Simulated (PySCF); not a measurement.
# PH₃: NMR shieldings

Aim: compute the NMR shieldings of PH₃ (`P`).

Computed with PySCF 2.14.0 and routines of our own; the level stands in each step. Atoms count from 0.

### 1 The starting structure

4 atoms, charge 0, multiplicity 1; geometry from: GFN2-xTB.

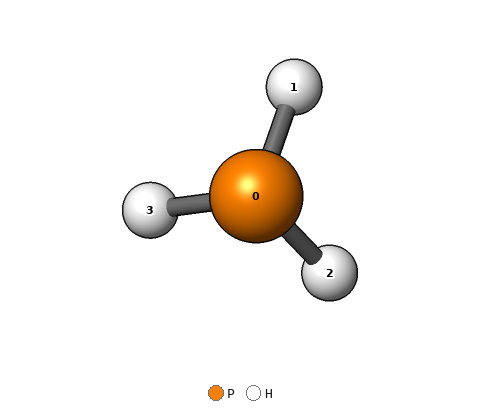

The starting geometry (phosphorus orange, hydrogen white).

### 2 NMR shieldings: PBE0/pcSseg-1, spin–orbit

Job settings and geometry (Å):

```
{"job": {"xc": "PBE0", "basis": {"default": "pcSseg-1"}, "rel": "so", "kind": "hnmr"}, "charge": 0, "multiplicity": 1}
P     -0.001477     0.003466     0.570380
H     -0.558658     1.008622    -0.205648
H      1.158342    -0.016325    -0.189555
H     -0.587973    -0.990990    -0.198030
```

Level: PBE0/pcSseg-1 GIAO NMR shielding, X2C with spin-orbit coupling, screened-nuclear two-electron part, Gaussian nuclei, gas phase.

Launch:

```sh
$ OMP_NUM_THREADS=1 python heavy_run.py task.json out
```

The driver reads the jobs from task.json and runs them one after another.

What it wrote:

```text
spin-free SCF
coarse grid: 3488 points
cycle   1  E = -343.7166560119  dE = -1.395e-01  |g| = 7.969e-02  |ddm| = 1.504e+00
cycle   2  E = -343.7181024699  dE = -1.446e-03  |g| = 6.822e-02  |ddm| = 2.874e-01
cycle   3  E = -343.7195158414  dE = -1.413e-03  |g| = 5.910e-03  |ddm| = 1.049e-01
cycle   4  E = -343.7195191918  dE = -3.350e-06  |g| = 6.546e-04  |ddm| = 4.064e-03
final grid: 28048 points
cycle   5  E = -343.7255952715  dE = -4.976e-06  |g| = 1.288e-03  |ddm| = 1.060e-02
cycle   6  E = -343.7255954316  dE = -1.601e-07  |g| = 1.031e-03  |ddm| = 3.220e-03
cycle   7  E = -343.7255956605  dE = -2.289e-07  |g| = 2.671e-05  |ddm| = 1.402e-03
cycle   8  E = -343.7255956607  dE = -2.183e-10  |g| = 1.182e-05  |ddm| = 4.833e-05
converged SCF energy = -343.7255956607
two-component SCF
cycle   1  E = -343.7253881009  dE = -3.437e+02  |FDS-SDF| = 9.339e-02
cycle   2  E = -343.7256628648  dE = -2.748e-04  |FDS-SDF| = 4.546e-03
cycle   3  E = -343.7256643262  dE = -1.461e-06  |FDS-SDF| = 1.897e-04
cycle   4  E = -343.7256643613  dE = -3.515e-08  |FDS-SDF| = 3.678e-05
cycle   5  E = -343.7256643633  dE = -1.952e-09  |FDS-SDF| = 3.940e-06
converged, E = -343.7256643633

Field gradients (au) and densities at the nuclei (bohr^-3)
atom        Vxx        Vyy        Vzz        centre      nuclear mean
  0 P      0.5895     0.5899    -1.1794       1939.542       1939.515
  1 H     -0.0968    -0.1121     0.2089          0.364          0.364
  2 H     -0.0968    -0.1121     0.2089          0.364          0.364
  3 H     -0.0967    -0.1120     0.2088          0.364          0.364

Core orbital energies (eV)
atom   shell        mean    spread
  0 P  1s        -2106.813   0.000
  0 P  2s         -180.687   0.000
  0 P  3s          -18.352   0.000
  0 P  2p1/2      -129.704   0.000
  0 P  2p3/2      -128.794   0.075

Shielding tensors (ppm)
atom      isotropic    diamagn.    paramagn.     s11        s22        s33       span
  0 P       597.22      948.90     -351.69     550.55     620.53     620.57      70.02
  1 H        30.44       30.01        0.44      25.94      27.18      38.20      12.26
  2 H        30.44       30.01        0.44      25.94      27.18      38.20      12.26
  3 H        30.44       30.00        0.44      25.94      27.18      38.20      12.26
```

Run time: 2.2 s. Hardware: 1 thread of Intel Xeon at 2.60GHz, shared host; peak memory 0.28 GiB.

Key values:

```tsv
quantity	value
energy from spin-orbit coupling	-0.0001 Eh
```

### 3 NMR shieldings: PBE0/pcSseg-1, spin-free

Job settings and geometry (Å):

```
{"job": {"xc": "PBE0", "basis": {"default": "pcSseg-1"}, "rel": "sf", "kind": "hnmr"}, "charge": 0, "multiplicity": 1}
P     -0.001477     0.003466     0.570380
H     -0.558658     1.008622    -0.205648
H      1.158342    -0.016325    -0.189555
H     -0.587973    -0.990990    -0.198030
```

With the program's defaults for keys left out, this is: PBE0/pcSseg-1 GIAO NMR shielding, spin-free X2C, Gaussian nuclei, gas phase.

What it wrote:

```text
spin-free SCF
coarse grid: 3488 points
cycle   1  E = -343.7166560119  dE = -1.395e-01  |g| = 7.969e-02  |ddm| = 1.504e+00
cycle   2  E = -343.7181024699  dE = -1.446e-03  |g| = 6.822e-02  |ddm| = 2.874e-01
cycle   3  E = -343.7195158414  dE = -1.413e-03  |g| = 5.910e-03  |ddm| = 1.049e-01
cycle   4  E = -343.7195191918  dE = -3.350e-06  |g| = 6.546e-04  |ddm| = 4.064e-03
final grid: 28048 points
cycle   5  E = -343.7255952715  dE = -4.976e-06  |g| = 1.288e-03  |ddm| = 1.060e-02
cycle   6  E = -343.7255954316  dE = -1.601e-07  |g| = 1.031e-03  |ddm| = 3.220e-03
cycle   7  E = -343.7255956605  dE = -2.289e-07  |g| = 2.671e-05  |ddm| = 1.402e-03
cycle   8  E = -343.7255956607  dE = -2.183e-10  |g| = 1.182e-05  |ddm| = 4.833e-05
converged SCF energy = -343.7255956607
check of the scalar solution
cycle   1  E = -343.7255956607  dE = -3.437e+02  |FDS-SDF| = 1.182e-05
cycle   2  E = -343.7255956608  dE = -3.581e-11  |FDS-SDF| = 6.018e-06
converged, E = -343.7255956608

Field gradients (au) and densities at the nuclei (bohr^-3)
atom        Vxx        Vyy        Vzz        centre      nuclear mean
  0 P      0.5896     0.5899    -1.1795       1939.549       1939.521
  1 H     -0.0968    -0.1121     0.2089          0.364          0.364
  2 H     -0.0968    -0.1121     0.2089          0.364          0.364
  3 H     -0.0967    -0.1120     0.2088          0.364          0.364

Core orbital energies (eV)
atom   shell        mean    spread
  0 P  1s        -2106.812   0.000
  0 P  2s         -180.687   0.000
  0 P  3s          -18.352   0.000
  0 P  2p         -129.097   0.108

Shielding tensors (ppm)
atom      isotropic    diamagn.    paramagn.     s11        s22        s33       span
  0 P       608.34      961.31     -352.97     560.04     632.46     632.51      72.47
  1 H        30.24       30.02        0.22      25.79      26.71      38.22      12.43
  2 H        30.24       30.01        0.22      25.79      26.71      38.22      12.43
  3 H        30.24       30.01        0.22      25.79      26.71      38.21      12.43
```

Run time: 0.99 s. Hardware: 1 thread of Intel Xeon at 2.60GHz, shared host; peak memory 0.28 GiB.

### 4 NMR shieldings: PBE0/pcSseg-1 in water, spin–orbit

Job settings and geometry (Å):

```
{"job": {"xc": "PBE0", "basis": {"default": "pcSseg-1"}, "rel": "so", "solvent": "water", "kind": "hnmr"}, "charge": 0, "multiplicity": 1}
P     -0.001477     0.003466     0.570380
H     -0.558658     1.008622    -0.205648
H      1.158342    -0.016325    -0.189555
H     -0.587973    -0.990990    -0.198030
```

Method: PBE0/pcSseg-1 GIAO NMR shielding, X2C with spin-orbit coupling, screened-nuclear two-electron part, Gaussian nuclei, IEF-PCM water.

What it wrote:

```text
spin-free SCF
coarse grid: 3488 points
cycle   1  E = -343.7194942378  dE = -1.420e-01  |g| = 7.151e-02  |ddm| = 1.504e+00
cycle   2  E = -343.7209181933  dE = -1.424e-03  |g| = 5.501e-02  |ddm| = 2.436e-01
cycle   3  E = -343.7217674826  dE = -8.493e-04  |g| = 5.514e-03  |ddm| = 8.627e-02
cycle   4  E = -343.7217702499  dE = -2.767e-06  |g| = 6.573e-04  |ddm| = 4.686e-03
final grid: 28048 points
cycle   5  E = -343.7278384058  dE = -4.793e-06  |g| = 1.122e-03  |ddm| = 9.965e-03
cycle   6  E = -343.7278385592  dE = -1.534e-07  |g| = 8.753e-04  |ddm| = 2.686e-03
cycle   7  E = -343.7278387156  dE = -1.565e-07  |g| = 2.328e-05  |ddm| = 1.147e-03
cycle   8  E = -343.7278387159  dE = -2.120e-10  |g| = 3.985e-06  |ddm| = 6.624e-05
converged SCF energy = -343.7278387159
two-component SCF
cycle   1  E = -343.7276311009  dE = -3.437e+02  |FDS-SDF| = 9.340e-02
cycle   2  E = -343.7279058485  dE = -2.747e-04  |FDS-SDF| = 4.544e-03
cycle   3  E = -343.7279072917  dE = -1.443e-06  |FDS-SDF| = 1.862e-04
cycle   4  E = -343.7279073246  dE = -3.285e-08  |FDS-SDF| = 3.573e-05
cycle   5  E = -343.7279073263  dE = -1.748e-09  |FDS-SDF| = 7.225e-06
converged, E = -343.7279073263

Field gradients (au) and densities at the nuclei (bohr^-3)
atom        Vxx        Vyy        Vzz        centre      nuclear mean
  0 P      0.5668     0.5672    -1.1340       1939.449       1939.421
  1 H     -0.0963    -0.1115     0.2078          0.361          0.361
  2 H     -0.0963    -0.1115     0.2078          0.361          0.361
  3 H     -0.0963    -0.1114     0.2077          0.361          0.361

Core orbital energies (eV)
atom   shell        mean    spread
  0 P  1s        -2106.616   0.000
  0 P  2s         -180.495   0.000
  0 P  3s          -18.108   0.000
  0 P  2p1/2      -129.513   0.000
  0 P  2p3/2      -128.603   0.071

Shielding tensors (ppm)
atom      isotropic    diamagn.    paramagn.     s11        s22        s33       span
  0 P       599.82      949.46     -349.63     550.56     624.44     624.47      73.91
  1 H        30.21       29.99        0.22      25.65      26.81      38.18      12.53
  2 H        30.21       29.99        0.23      25.65      26.81      38.18      12.53
  3 H        30.21       29.99        0.22      25.65      26.81      38.18      12.53
```

Run time: 2.4 s. Hardware: 1 thread of Intel Xeon at 2.60GHz, shared host; peak memory 0.29 GiB.

Key values:

```tsv
quantity	value
energy from spin-orbit coupling	-0.0001 Eh
```

### 5 NMR shieldings: PBE0/pcSseg-1 in water, spin-free

Job settings and geometry (Å):

```
{"job": {"xc": "PBE0", "basis": {"default": "pcSseg-1"}, "rel": "sf", "solvent": "water", "kind": "hnmr"}, "charge": 0, "multiplicity": 1}
P     -0.001477     0.003466     0.570380
H     -0.558658     1.008622    -0.205648
H      1.158342    -0.016325    -0.189555
H     -0.587973    -0.990990    -0.198030
```

With the program's defaults for keys left out, this is: PBE0/pcSseg-1 GIAO NMR shielding, spin-free X2C, Gaussian nuclei, IEF-PCM water.

What it wrote:

```text
spin-free SCF
coarse grid: 3488 points
cycle   1  E = -343.7194942378  dE = -1.420e-01  |g| = 7.151e-02  |ddm| = 1.504e+00
cycle   2  E = -343.7209181933  dE = -1.424e-03  |g| = 5.501e-02  |ddm| = 2.436e-01
cycle   3  E = -343.7217674826  dE = -8.493e-04  |g| = 5.514e-03  |ddm| = 8.627e-02
cycle   4  E = -343.7217702499  dE = -2.767e-06  |g| = 6.573e-04  |ddm| = 4.686e-03
final grid: 28048 points
cycle   5  E = -343.7278384058  dE = -4.793e-06  |g| = 1.122e-03  |ddm| = 9.965e-03
cycle   6  E = -343.7278385592  dE = -1.534e-07  |g| = 8.753e-04  |ddm| = 2.686e-03
cycle   7  E = -343.7278387156  dE = -1.565e-07  |g| = 2.328e-05  |ddm| = 1.147e-03
cycle   8  E = -343.7278387159  dE = -2.120e-10  |g| = 3.985e-06  |ddm| = 6.624e-05
converged SCF energy = -343.7278387159
check of the scalar solution
cycle   1  E = -343.7278387159  dE = -3.437e+02  |FDS-SDF| = 3.985e-06
cycle   2  E = -343.7278387159  dE = -6.366e-12  |FDS-SDF| = 2.151e-06
converged, E = -343.7278387159

Field gradients (au) and densities at the nuclei (bohr^-3)
atom        Vxx        Vyy        Vzz        centre      nuclear mean
  0 P      0.5668     0.5672    -1.1340       1939.455       1939.427
  1 H     -0.0963    -0.1115     0.2078          0.361          0.361
  2 H     -0.0963    -0.1115     0.2078          0.361          0.361
  3 H     -0.0963    -0.1114     0.2077          0.361          0.361

Core orbital energies (eV)
atom   shell        mean    spread
  0 P  1s        -2106.616   0.000
  0 P  2s         -180.495   0.000
  0 P  3s          -18.108   0.000
  0 P  2p         -128.906   0.103

Shielding tensors (ppm)
atom      isotropic    diamagn.    paramagn.     s11        s22        s33       span
  0 P       610.96      961.85     -350.89     560.19     636.33     636.36      76.17
  1 H        30.01       30.00        0.01      25.49      26.34      38.19      12.70
  2 H        30.01       30.00        0.01      25.49      26.34      38.19      12.70
  3 H        30.01       30.00        0.01      25.49      26.34      38.19      12.70
```

Wall time 1.3 s (1 thread of Intel Xeon at 2.60GHz, shared host); peak memory 0.29 GiB.

### 6 NMR shieldings: PBE0/pcSseg-1 in dichloromethane, spin–orbit

Job settings and geometry (Å):

```
{"job": {"xc": "PBE0", "basis": {"default": "pcSseg-1"}, "rel": "so", "solvent": "dichloromethane", "kind": "hnmr"}, "charge": 0, "multiplicity": 1}
P     -0.001477     0.003466     0.570380
H     -0.558658     1.008622    -0.205648
H      1.158342    -0.016325    -0.189555
H     -0.587973    -0.990990    -0.198030
```

Method: PBE0/pcSseg-1 GIAO NMR shielding, X2C with spin-orbit coupling, screened-nuclear two-electron part, Gaussian nuclei, IEF-PCM dichloromethane.

What it wrote:

```text
spin-free SCF
coarse grid: 3488 points
cycle   1  E = -343.7190865151  dE = -1.416e-01  |g| = 7.224e-02  |ddm| = 1.504e+00
cycle   2  E = -343.7205044025  dE = -1.418e-03  |g| = 5.639e-02  |ddm| = 2.473e-01
cycle   3  E = -343.7214038212  dE = -8.994e-04  |g| = 5.522e-03  |ddm| = 8.812e-02
cycle   4  E = -343.7214064752  dE = -2.654e-06  |g| = 6.251e-04  |ddm| = 4.301e-03
final grid: 28048 points
cycle   5  E = -343.7274759216  dE = -4.854e-06  |g| = 1.159e-03  |ddm| = 1.011e-02
cycle   6  E = -343.7274760819  dE = -1.603e-07  |g| = 9.069e-04  |ddm| = 2.804e-03
cycle   7  E = -343.7274762513  dE = -1.694e-07  |g| = 2.319e-05  |ddm| = 1.194e-03
cycle   8  E = -343.7274762515  dE = -2.083e-10  |g| = 4.387e-06  |ddm| = 6.437e-05
converged SCF energy = -343.7274762515
two-component SCF
cycle   1  E = -343.7272686459  dE = -3.437e+02  |FDS-SDF| = 9.340e-02
cycle   2  E = -343.7275433961  dE = -2.748e-04  |FDS-SDF| = 4.545e-03
cycle   3  E = -343.7275448423  dE = -1.446e-06  |FDS-SDF| = 1.868e-04
cycle   4  E = -343.7275448756  dE = -3.322e-08  |FDS-SDF| = 3.595e-05
cycle   5  E = -343.7275448773  dE = -1.781e-09  |FDS-SDF| = 7.118e-06
converged, E = -343.7275448773

Field gradients (au) and densities at the nuclei (bohr^-3)
atom        Vxx        Vyy        Vzz        centre      nuclear mean
  0 P      0.5707     0.5711    -1.1418       1939.464       1939.437
  1 H     -0.0964    -0.1116     0.2080          0.362          0.362
  2 H     -0.0964    -0.1116     0.2080          0.361          0.361
  3 H     -0.0964    -0.1115     0.2079          0.361          0.361

Core orbital energies (eV)
atom   shell        mean    spread
  0 P  1s        -2106.635   0.000
  0 P  2s         -180.514   0.000
  0 P  3s          -18.135   0.000
  0 P  2p1/2      -129.531   0.000
  0 P  2p3/2      -128.621   0.072

Shielding tensors (ppm)
atom      isotropic    diamagn.    paramagn.     s11        s22        s33       span
  0 P       599.38      949.36     -349.98     550.55     623.79     623.82      73.27
  1 H        30.25       29.99        0.26      25.70      26.87      38.18      12.48
  2 H        30.25       29.99        0.26      25.70      26.87      38.18      12.48
  3 H        30.25       29.99        0.26      25.70      26.87      38.18      12.48
```

Run time: 2 s. Hardware: 1 thread of Intel Xeon at 2.60GHz, shared host; peak memory 0.29 GiB.

In short:

```tsv
quantity	value
energy from spin-orbit coupling	-0.0001 Eh
```

### 7 NMR shieldings: PBE0/pcSseg-1 in dichloromethane, spin-free

Job settings and geometry (Å):

```
{"job": {"xc": "PBE0", "basis": {"default": "pcSseg-1"}, "rel": "sf", "solvent": "dichloromethane", "kind": "hnmr"}, "charge": 0, "multiplicity": 1}
P     -0.001477     0.003466     0.570380
H     -0.558658     1.008622    -0.205648
H      1.158342    -0.016325    -0.189555
H     -0.587973    -0.990990    -0.198030
```

With the program's defaults for keys left out, this is: PBE0/pcSseg-1 GIAO NMR shielding, spin-free X2C, Gaussian nuclei, IEF-PCM dichloromethane.

What it wrote:

```text
spin-free SCF
coarse grid: 3488 points
cycle   1  E = -343.7190865151  dE = -1.416e-01  |g| = 7.224e-02  |ddm| = 1.504e+00
cycle   2  E = -343.7205044025  dE = -1.418e-03  |g| = 5.639e-02  |ddm| = 2.473e-01
cycle   3  E = -343.7214038212  dE = -8.994e-04  |g| = 5.522e-03  |ddm| = 8.812e-02
cycle   4  E = -343.7214064752  dE = -2.654e-06  |g| = 6.251e-04  |ddm| = 4.301e-03
final grid: 28048 points
cycle   5  E = -343.7274759216  dE = -4.854e-06  |g| = 1.159e-03  |ddm| = 1.011e-02
cycle   6  E = -343.7274760819  dE = -1.603e-07  |g| = 9.069e-04  |ddm| = 2.804e-03
cycle   7  E = -343.7274762513  dE = -1.694e-07  |g| = 2.319e-05  |ddm| = 1.194e-03
cycle   8  E = -343.7274762515  dE = -2.083e-10  |g| = 4.387e-06  |ddm| = 6.437e-05
converged SCF energy = -343.7274762515
check of the scalar solution
cycle   1  E = -343.7274762515  dE = -3.437e+02  |FDS-SDF| = 4.387e-06
cycle   2  E = -343.7274762516  dE = -7.162e-12  |FDS-SDF| = 2.081e-06
converged, E = -343.7274762516

Field gradients (au) and densities at the nuclei (bohr^-3)
atom        Vxx        Vyy        Vzz        centre      nuclear mean
  0 P      0.5707     0.5711    -1.1419       1939.471       1939.443
  1 H     -0.0964    -0.1116     0.2080          0.362          0.362
  2 H     -0.0964    -0.1116     0.2080          0.361          0.361
  3 H     -0.0964    -0.1115     0.2079          0.361          0.361

Core orbital energies (eV)
atom   shell        mean    spread
  0 P  1s        -2106.635   0.000
  0 P  2s         -180.514   0.000
  0 P  3s          -18.135   0.000
  0 P  2p         -128.924   0.104

Shielding tensors (ppm)
atom      isotropic    diamagn.    paramagn.     s11        s22        s33       span
  0 P       610.52      961.76     -351.24     560.15     635.68     635.71      75.56
  1 H        30.05       30.00        0.05      25.54      26.41      38.19      12.65
  2 H        30.05       30.00        0.05      25.54      26.41      38.19      12.65
  3 H        30.05       30.00        0.05      25.54      26.41      38.19      12.65
```

Wall time 1 s (1 thread of Intel Xeon at 2.60GHz, shared host); peak memory 0.29 GiB.

### 8 Shieldings side by side

```tsv
run	P0	H2	H1	H3	time
step 2, PBE0/pcSseg-1, spin–orbit	597.2	30.4	30.4	30.4	2.2 s
step 3, PBE0/pcSseg-1, spin-free	608.3	30.2	30.2	30.2	0.99 s
step 4, PBE0/pcSseg-1 in water, spin–orbit	599.8	30.2	30.2	30.2	2.4 s
step 5, PBE0/pcSseg-1 in water, spin-free	611.0	30.0	30.0	30.0	1.3 s
step 6, PBE0/pcSseg-1 in dichloromethane, spin–orbit	599.4	30.3	30.3	30.3	2 s
step 7, PBE0/pcSseg-1 in dichloromethane, spin-free	610.5	30.0	30.0	30.0	1 s
```

### 9 Outcome

| quantity | value |
| --- | --- |
| energy from spin-orbit coupling (step 2, PBE0/pcSseg-1, spin–orbit) | -0.0001 Eh |
| shieldings (step 2, PBE0/pcSseg-1, spin–orbit) | P0 597.2, H1 30.4, H2 30.4, H3 30.4 ppm |
| shieldings (step 3, PBE0/pcSseg-1, spin-free) | P0 608.3, H1 30.2, H2 30.2, H3 30.2 ppm |
| energy from spin-orbit coupling (step 4, PBE0/pcSseg-1 in water, spin–orbit) | -0.0001 Eh |
| shieldings (step 4, PBE0/pcSseg-1 in water, spin–orbit) | P0 599.8, H1 30.2, H2 30.2, H3 30.2 ppm |
| shieldings (step 5, PBE0/pcSseg-1 in water, spin-free) | P0 611.0, H1 30.0, H2 30.0, H3 30.0 ppm |
| energy from spin-orbit coupling (step 6, PBE0/pcSseg-1 in dichloromethane, spin–orbit) | -0.0001 Eh |
| shieldings (step 6, PBE0/pcSseg-1 in dichloromethane, spin–orbit) | P0 599.4, H1 30.3, H2 30.3, H3 30.3 ppm |
| shieldings (step 7, PBE0/pcSseg-1 in dichloromethane, spin-free) | P0 610.5, H1 30.0, H2 30.0, H3 30.0 ppm |

In step 2, P0 has the widest tensor, 70 ppm. P0 moves most between the runs, by 14 ppm; the labels say what changes from run to run.
